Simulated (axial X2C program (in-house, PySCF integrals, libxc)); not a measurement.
**Run report: SeK, relativistic diatomic calculation**

System: SeK, single determinant with M_S = 1/2 and |Λ| = 0 (not the lowest found).
Method: PBE0, spin-free X2C-1e, Se dyall-cv3z, K dyall-cv3z (cores contracted) (axial X2C program (in-house, PySCF integrals, libxc)).

## Input file
```
{"zs": [34, 19], "q": 0, "bas": ["dyall-cv3z", "dyall-cv3z"], "levels": ["PBE0", "HF", "BP86"], "cc": true, "r0": 3.0, "thr": -2.0, "nmax": 90, "npts": 10, "nst": 2, "ntry": 6}
```

The line is the task of a batch: nuclear charges, charge, bases, the levels to run, a first guess of the distance and further settings. This report covers PBE0 without spin-orbit coupling. The log is that of the reference distance 2.946 Å.

The run was one of a batch that the task file lists, launched with:
```bash
python <driver script> task.json out
```

## Log
```
spin-free X2C-1e  PBE0
basis functions 200  fitting functions 955  grid points 5803
iter        total energy     max residual
   1      -3031.679519952     1.02e+00
   2      -3031.758316492     2.02e-03
   3      -3031.758337893     1.76e-03
   4      -3031.758378068     1.83e-04
   5      -3031.758378291     1.16e-04
   6      -3031.758378427     1.19e-05
   7      -3031.758378429     5.66e-06
converged
one-electron -4442.58555194  Coulomb 1416.72448146  exact exchange -29.95293125  xc functional -91.98255669  nuclear repulsion 116.03817999
```

## The points of the curve

| R (Å) | E (hartree) | dipole (D; origin at the first atom, positive when the second is positive) | highest filled (eV) | lowest empty (eV) |
| --- | --- | --- | --- | --- |
| 2.563 | −3031.754912 | 8.90 | −4.86 | −2.57 |
| 2.681 | −3031.758742 | 9.45 | −4.73 | −2.58 |
| 2.769 | −3031.759711 | 9.86 | −4.64 | −2.57 |
| 2.858 | −3031.759487 | 10.29 | −4.54 | −2.55 |
| 2.946 | −3031.758378 | 10.72 | −4.46 | −2.52 |
| 3.049 | −3031.756265 | 11.22 | −4.35 | −2.48 |
| 3.152 | −3031.753545 | 11.73 | −4.25 | −2.44 |
| 3.285 | −3031.749462 | 12.39 | −4.13 | −2.40 |
| 3.447 | −3031.743992 | 13.21 | −3.99 | −2.35 |

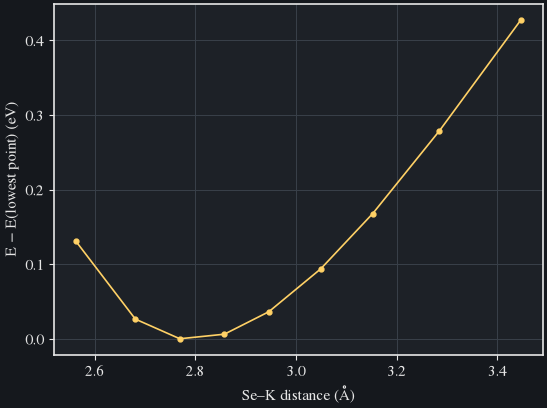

**Figure 1.** Energy at 9 bond lengths, for one set of occupations held fixed; the line joins the points. A polynomial of degree 6 through 8 points gives rₑ = 2.794 Å, ωₑ = 198.8 cm⁻¹, ωₑxₑ = 0.70 cm⁻¹ and Bₑ = 0.08245 cm⁻¹. The minimum lies 2.18 eV below Se + K, each computed as one determinant at the same level.

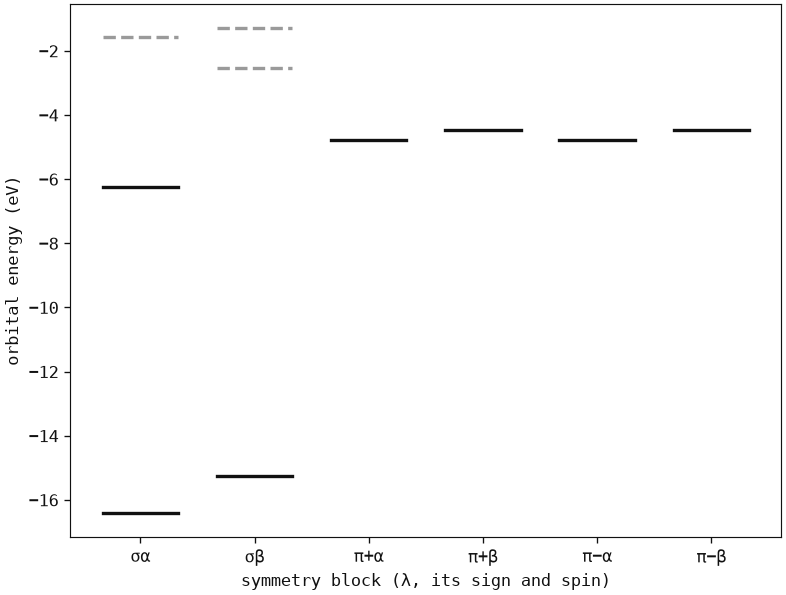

**Figure 2.** Orbital energies near the frontier at 2.95 Å, filled (solid) and empty (dashed); a label such as π−α means λ = −1 and α spin. The highest filled orbital (π−β; 91 % Se p, 6 % K d) lies at −4.46 eV, the lowest empty one (σβ; 72 % Se p, 23 % K s) at −2.52 eV.

## Summary

- outcome: converged
- bond length rₑ: 2.794 Å
- ωₑ: 198.8 cm⁻¹
- energy at the minimum: −3031.75975 hartree
- depth below the fragments: 2.18 eV
- largest ⟨S²⟩ along the curve: 0.75
- hardware: 1 thread of Arm Neoverse V1, 24 GiB of memory available, shared host
- wall time: 4.6 s
- peak memory: 0.99 GiB

## Remarks

Limits: 9 of the 10 points asked for were kept.
